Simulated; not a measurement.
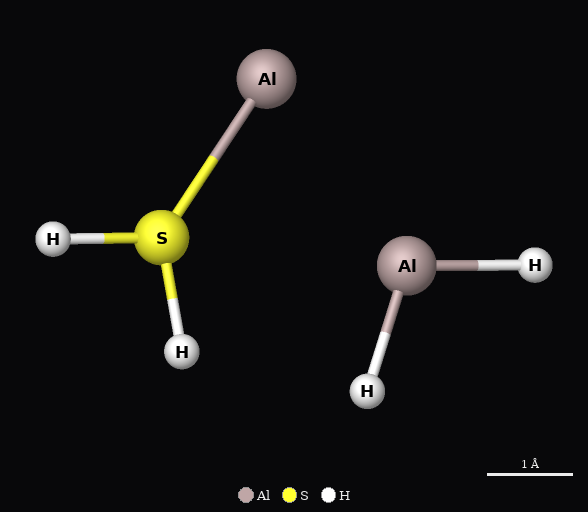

The structure as it stands in the input.

Input file:

```yaml
crystal:
  periodic: [false, false, false]
  atoms:
    - {symbol: Al, position_ang: [-1.386896, 0.419709, -0.696937]}
    - {symbol: S, position_ang: [1.203083, -0.261669, 0.867873]}
    - {symbol: Al, position_ang: [-0.597755, 1.025102, 1.877243]}
    - {symbol: H, position_ang: [-0.454852, -0.456349, -1.721137]}
    - {symbol: H, position_ang: [-2.789751, 0.875514, -1.369037]}
    - {symbol: H, position_ang: [2.406433, -0.643680, 1.422091]}
    - {symbol: H, position_ang: [1.437107, -0.859225, -0.358748]}
basis:
  gaussian: {orbitals: def2-TZVP}
hamiltonian: {xc: pbe0, dispersion: d4}
relax: {f_tol: 0.005, max_steps: 200}
```

Command:

```sh
dft run in.yaml --threads 2 --pin off --events-out ev --progress --plain --max-ram 4352MiB
```

Result (its end):

```
mean field -24083.23314201 eV, -885.0424937673 hartree, gradient 2.0e-5 eV, S^2 0.000000; 1 other end points of the search recorded, 0 dependent functions left out
the calculation of the forces begins
reference -24083.23317510 eV, -885.0424949832 hartree; 23, 23 occupied and 112, 112 virtual orbitals, 1005 factors
Total energy: -24083.37404734 eV, -885.0476719424 hartree
Atom 0 at    -1.367578     0.410624    -0.696793 Å, force     0.001974     0.003466    -0.003126 eV/Å
Atom 1 at     1.197304    -0.252146     0.858958 Å, force     0.001891    -0.001004     0.003093 eV/Å
Atom 2 at    -0.587450     1.012410     1.860963 Å, force    -0.002265    -0.001167    -0.000407 eV/Å
Atom 3 at    -0.452084    -0.455428    -1.716088 Å, force    -0.000096    -0.000038     0.002600 eV/Å
Atom 4 at    -2.760445     0.867246    -1.347896 Å, force    -0.000662    -0.000680     0.001288 eV/Å
Atom 5 at     2.374001    -0.639637     1.406449 Å, force     0.000020     0.002502    -0.001247 eV/Å
Atom 6 at     1.413622    -0.843667    -0.344245 Å, force    -0.000862    -0.003079    -0.002200 eV/Å
Dipole moment:     0.435300    -0.180220     0.109684 e Å
```

Run time: the PBE0-D4/def2-TZVP run behind this (7 atoms in its input) took 18 s (wall time) on 2 threads of Arm Neoverse V2. The host was shared with other jobs. The program was a development build.
